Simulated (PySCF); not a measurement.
## Electronic structure of C5H8Cl3NSi in real space

Input file:

```
{"job": {"kind": "nmr", "xc": "PBE0", "basis": "pcSseg-1"}, "charge": 0, "multiplicity": 1}
C      3.418789     0.132200    -0.007135
C      2.186702     0.581346     0.148733
C      1.201827     0.004489     1.108474
Si    -0.073551    -1.103859     0.214890
Cl     0.827841    -2.495102    -0.914299
N     -0.800807    -0.062565    -0.948272
C     -1.904260     0.474933    -1.153000
C     -3.134320     0.296003    -0.308801
Cl    -4.582614     0.168395    -1.322525
Cl    -3.245750     1.729227     0.752004
H      3.799188    -0.689275     0.578380
H      4.098595     0.563618    -0.721284
H      1.820452     1.398029    -0.458397
H      1.722818    -0.595069     1.855218
H      0.679565     0.806333     1.630513
H     -0.930618    -1.780063     1.191800
H     -2.018727     1.162820    -1.990184
H     -3.073889    -0.585142     0.332228
```

Run with:

```sh
OMP_NUM_THREADS=1 python probes_run.py task.json out
```

Geometry: GFN2-xTB.

All numbers below come from PBE0/pcSseg-1, SCF density, gas phase, non-relativistic in PySCF 2.14.0.

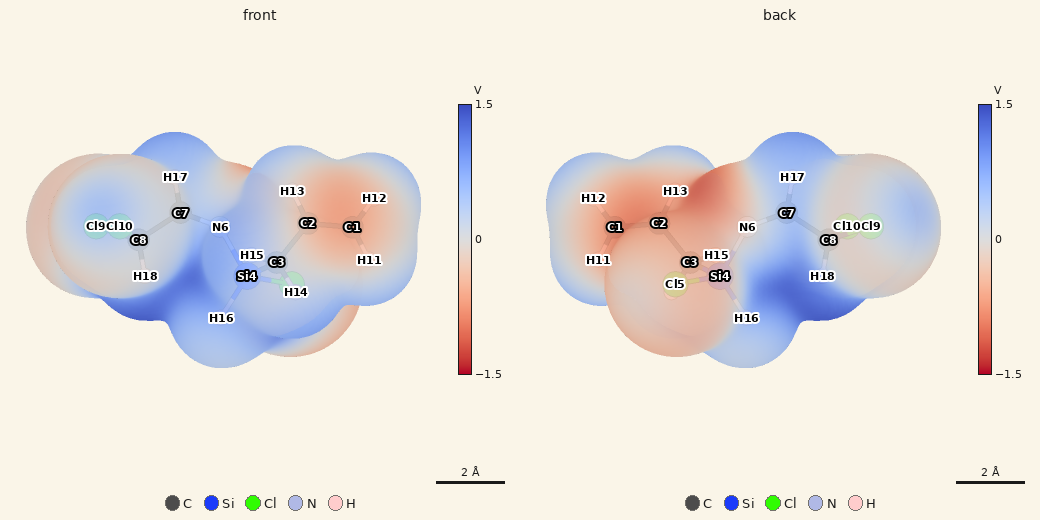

Figure 1. The electrostatic potential painted on the density surface at 0.001 e/bohr³, seen from the front and from behind; the colour scale runs from red (negative) to blue (positive).

> Describe the electrostatic potential map.

The most negative region (about −1.0 V, or −23 kcal/mol for a unit charge) lies over N6, the most positive (about +1.3 V, or +30 kcal/mol for a unit charge) over Si4 and H18. Cl9 shows a σ-hole: about +0.5 V, or +12 kcal/mol for a unit charge at the tip opposite its bond, against about −0.1 V on its flanks. Cl10 shows a σ-hole: about +0.5 V, or +12 kcal/mol for a unit charge at the tip opposite its bond, against about 0.0 V on its flanks. N6 is a likely acceptor of a hydrogen bond.

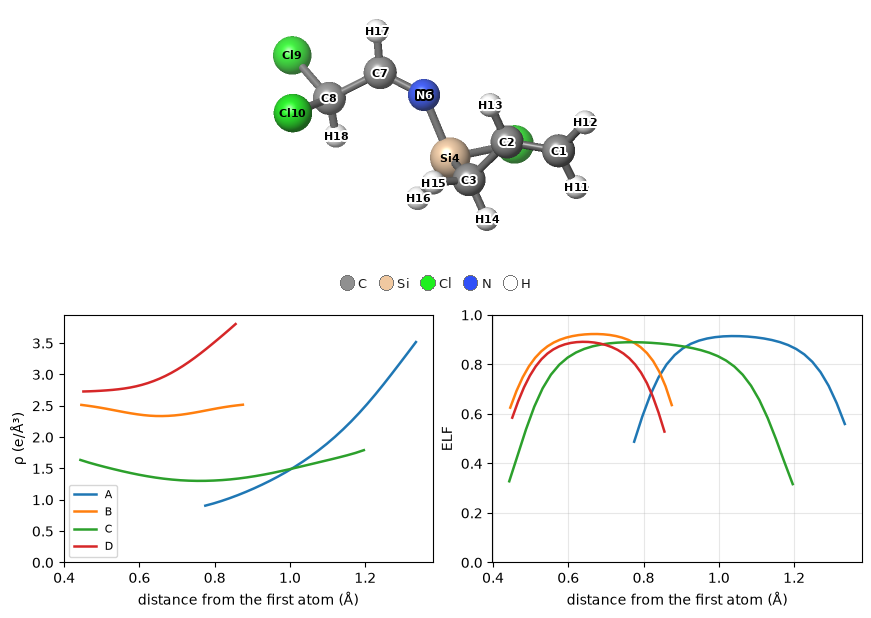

Figure 2. Total electron density and electron localisation function along straight lines between neighbouring atoms. The curves leave out the atomic cores. The structure is drawn too.

> Which curve belongs to which contact (C–C, C–Cl, C–N and Si–N)? The first atom named is at distance zero.

Curve A: Si–N (1.72 Å): the density is about 1.1 e/Å³ at the midpoint; the ELF peaks at about 0.90 between the atoms; a shared but strongly polarised pair. Curve B: C–C (1.32 Å): ρ at the midpoint is about 2.3 e/Å³; the ELF peaks at about 0.90 between the atoms; a short, multiple covalent bond. Curve C: C–Cl (1.77 Å): ρ at the midpoint is about 1.4 e/Å³; the ELF peaks at about 0.90 between the atoms; a covalent bond. Curve D: C–N (1.24 Å): the density is about 2.9 e/Å³ at the midpoint; the ELF peaks at about 0.90 between the atoms: a short, multiple covalent bond.

Timing: the PBE0/pcSseg-1 NMR shielding run behind this (18 atoms in its input) took 1.8 min of wall time on one thread of Intel Xeon at 2.7 GHz, with a peak memory of 1.1 GiB. The host was shared, so the time is rough.
